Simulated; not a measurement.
# Cl3H3OSiTi: molecular dynamics, part 2 of 2

Aim: follow the molecule's vibrations and see whether its bonds hold. The start is relaxed first. Runs: 250 steps of 0.25 fs under a Langevin thermostat at 1000 K; 40 steps of 2.5 fs at constant energy, with velocities drawn for 300 K.

RKS PBE/def2-SVP.

**8. The trajectory**

The trajectory, every 2 steps (energies from step 0):

```csv
time (fs),T (K),potential energy change (meV/atom),total energy change (meV/atom)
0.0,300,0.0,0.00
5.0,580,-34.6,-6.46
10.0,619,-36.5,-4.48
15.0,460,-16.1,0.01
20.0,605,-37.4,-6.67
25.0,574,-32.6,-5.04
30.0,389,-8.6,0.38
35.0,524,-28.8,-6.32
40.0,594,-34.7,-5.17
45.0,466,-15.4,1.27
50.0,585,-34.4,-5.76
55.0,601,-35.4,-5.07
60.0,438,-12.0,1.86
65.0,559,-30.9,-4.88
70.0,594,-34.3,-4.69
75.0,447,-12.1,2.61
80.0,621,-35.8,-3.52
85.0,707,-45.4,-4.47
90.0,496,-17.3,2.42
95.0,522,-24.3,-1.94
100.0,615,-35.5,-3.83
```

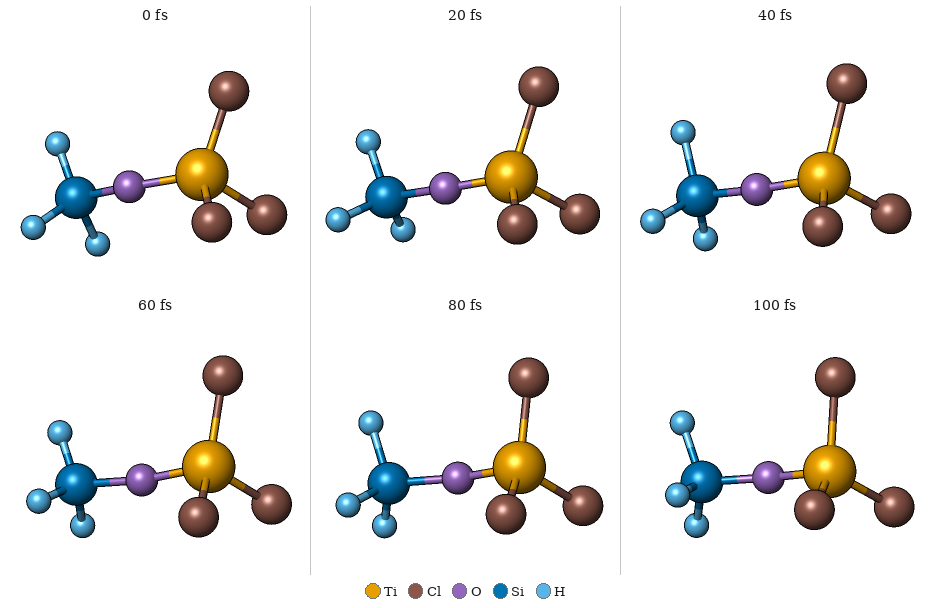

The system at six times, viewed from a chosen angle. Sticks join atoms within a bonding distance in each frame.

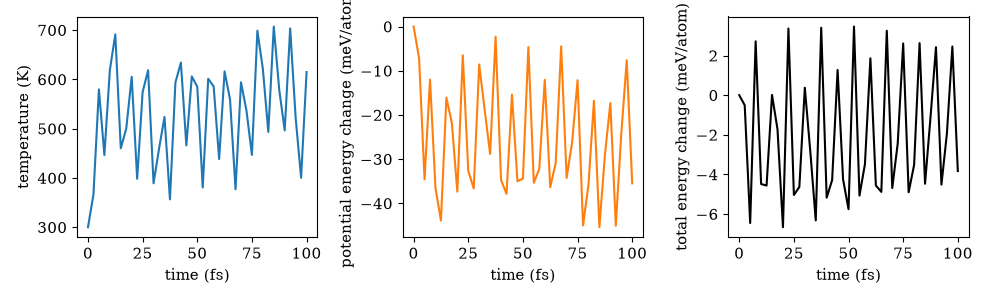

Time series of the run, each on its own scale.

**9. Snapshots as a file**

Positions (Å) and forces (eV/Å):

```xyz
9
time_fs=12.5 T=691 dE=-0.3951
Ti   -0.051    0.045    0.075   -0.485   -0.508   -0.426
Cl   -0.190    0.091    2.246    0.254    0.345    0.396
O     1.535   -0.396   -0.560    0.659   -0.677    0.090
Si    2.929   -1.304   -1.018   -0.417   -1.130   -0.543
H     2.505   -2.672   -1.724    0.141    1.220    0.500
H     3.733   -0.478   -1.994   -0.129   -0.027    0.210
H     3.772   -1.764    0.161   -0.267    0.410   -0.083
Cl   -0.732    1.721   -1.121   -0.014    0.597    0.029
Cl   -1.652   -1.399   -0.341    0.258   -0.229   -0.174
9
time_fs=25.0 T=574 dE=-0.2937
Ti   -0.066    0.052    0.027   -1.407   -0.740    1.722
Cl   -0.159    0.059    2.322    0.278    0.346   -1.064
O     1.481   -0.430   -0.557    0.987   -0.356   -0.313
Si    2.908   -1.251   -1.015    1.191    0.377    1.784
H     2.455   -2.494   -1.625   -0.114   -0.599   -0.597
H     3.812   -0.344   -1.852   -0.464   -0.327    0.138
H     3.711   -1.640    0.333   -0.755    0.435   -1.254
Cl   -0.672    1.731   -1.166   -0.148    0.822   -0.211
Cl   -1.681   -1.426   -0.324    0.431    0.042   -0.205
9
time_fs=37.5 T=357 dE=-0.0205
Ti   -0.117    0.037    0.026    0.376   -0.495    1.081
Cl   -0.116    0.043    2.358    0.145    0.325   -1.455
O     1.476   -0.484   -0.569   -2.161    0.778    0.658
Si    2.894   -1.212   -0.993    2.601    2.500    2.302
H     2.562   -2.277   -1.779   -0.537   -2.788   -1.492
H     3.680   -0.245   -1.897   -0.142   -0.318    0.475
H     3.615   -1.402    0.448   -0.466   -0.154   -1.606
Cl   -0.618    1.772   -1.217   -0.043    0.139    0.248
Cl   -1.693   -1.451   -0.315    0.228    0.015   -0.211
9
time_fs=50.0 T=585 dE=-0.3097
Ti   -0.167    0.010    0.059   -0.873    1.144    0.665
Cl   -0.066    0.040    2.334    0.045    0.279   -0.924
O     1.348   -0.498   -0.544    2.195   -1.266   -0.528
Si    2.915   -1.174   -0.982    0.178    1.010    1.242
H     2.834   -2.401   -1.735   -0.532   -0.870   -0.710
H     3.630   -0.134   -1.818   -0.181   -0.079    0.264
H     3.748   -1.609    0.265   -0.648    0.600   -0.522
Cl   -0.566    1.819   -1.258    0.002   -0.529    0.746
Cl   -1.696   -1.477   -0.315   -0.186   -0.289   -0.233
9
time_fs=62.5 T=616 dE=-0.3271
Ti   -0.229    0.010    0.106    1.823    0.206   -1.875
Cl   -0.015    0.049    2.274   -0.036    0.310    0.227
O     1.346   -0.596   -0.542   -1.149    0.306    0.727
Si    2.915   -1.127   -0.967   -1.243   -0.774   -0.709
H     2.698   -2.471   -1.777    0.341    1.138    0.398
H     3.543    0.038   -1.646    0.175   -0.048   -0.365
H     3.662   -1.430    0.248    0.421   -0.194    0.694
Cl   -0.514    1.846   -1.268   -0.063   -0.795    1.004
Cl   -1.706   -1.514   -0.324   -0.269   -0.149   -0.100
9
time_fs=75.0 T=447 dE=-0.1093
Ti   -0.246    0.018    0.101    0.869   -0.512   -2.048
Cl    0.035    0.071    2.222   -0.025    0.366    0.940
O     1.278   -0.680   -0.488   -0.323    0.434    0.184
Si    2.883   -1.072   -0.934   -2.074   -1.191   -3.229
H     2.733   -2.305   -2.047    0.308    1.227    1.592
H     3.531   -0.003   -1.710    0.117    0.582   -0.179
H     3.573   -1.275    0.256    1.246   -0.678    1.954
Cl   -0.465    1.840   -1.237   -0.098   -0.498    0.743
Cl   -1.725   -1.556   -0.337   -0.020    0.271    0.043
9
time_fs=87.5 T=579 dE=-0.2621
Ti   -0.242    0.014    0.041   -1.473   -0.619    0.553
Cl    0.084    0.109    2.204   -0.178    0.373    0.248
O     1.201   -0.737   -0.426    2.066   -0.614   -1.025
Si    2.825   -1.010   -0.915   -0.519   -1.952   -1.523
H     2.959   -2.354   -1.855   -0.432    1.579    0.826
H     3.378    0.168   -1.611   -0.015    0.379   -0.158
H     3.582   -1.393    0.247    0.581   -0.024    1.112
Cl   -0.419    1.816   -1.177   -0.127    0.390   -0.057
Cl   -1.747   -1.587   -0.349    0.097    0.487    0.024
9
time_fs=100.0 T=615 dE=-0.3193
Ti   -0.267   -0.015   -0.008    0.690   -1.773    1.454
Cl    0.124    0.162    2.196   -0.378    0.249   -0.549
O     1.236   -0.825   -0.430   -2.596    0.432    0.438
Si    2.784   -0.970   -0.892    2.182   -0.543    0.157
H     2.818   -2.164   -1.842    0.269    0.464    0.110
H     3.089    0.396   -1.431    0.388   -0.141   -0.314
H     3.621   -1.243    0.390   -0.281    0.084   -0.755
Cl   -0.380    1.806   -1.117   -0.166    0.879   -0.495
Cl   -1.765   -1.599   -0.361   -0.108    0.349   -0.047
```

On run 2: The temperature starts at 300 K and averages 550 K in the second half, where it ranges from 377 to 707 K; the start was no minimum (force components up to 3.0 eV/Å), and the potential energy that it sheds (27 meV/atom) turns into motion, which in so few atoms is no thermal temperature. The total energy strays from its start by at most 6.67 meV/atom, 13 % of the mean kinetic energy, which is poor: the step of 2.5 fs is too long for the fastest motion. The bonding pattern survives the run.

**10. Outcome**

This closing draws on all 2 parts.

| quantity | value |
| --- | --- |
| relaxation of the start | 15 moves, 1.099 eV lower |
| run 1: length | 250 steps of 0.25 fs |
| run 1: temperature, first and last step | 889 and 846 K |
| run 1: temperature, second half | mean 821 K, from 657 to 1044 K |
| run 1: potential energy, second half | +65 meV/atom from this run's first step |
| run 1: bonds formed or broken | 0 |
| run 2: length | 40 steps of 2.5 fs |
| run 2: temperature, first and last step | 300 and 615 K |
| run 2: temperature, second half | mean 550 K, from 377 to 707 K |
| run 2: potential energy, second half | -27 meV/atom from this run's first step |
| run 2: largest change of the total energy | 6.67 meV/atom |
| run 2: bonds formed or broken | 0 |

**Reading.** Mean temperatures of the second halves: 821 K, 550 K. No bond formed or broke in any run. Averages from a run of 100 fs with 9 atoms are rough. The nuclei move classically, without zero-point motion, which matters most for hydrogen.

Wall times with 9 atoms in the input: PBE/def2-SVP relaxation, 41 s; PBE/def2-SVP dynamics (2 runs), 83 s to 8 min each. They ran on 4 threads of Arm Neoverse V2. Launch command: `dft run input.yaml --threads 4 --pin off --max-ram 5120MiB --backend cpu --events-out ev --progress --plain --runs-dir out`. Each time covers all that its run computed. The hosts were shared with other jobs. The program was a development build.
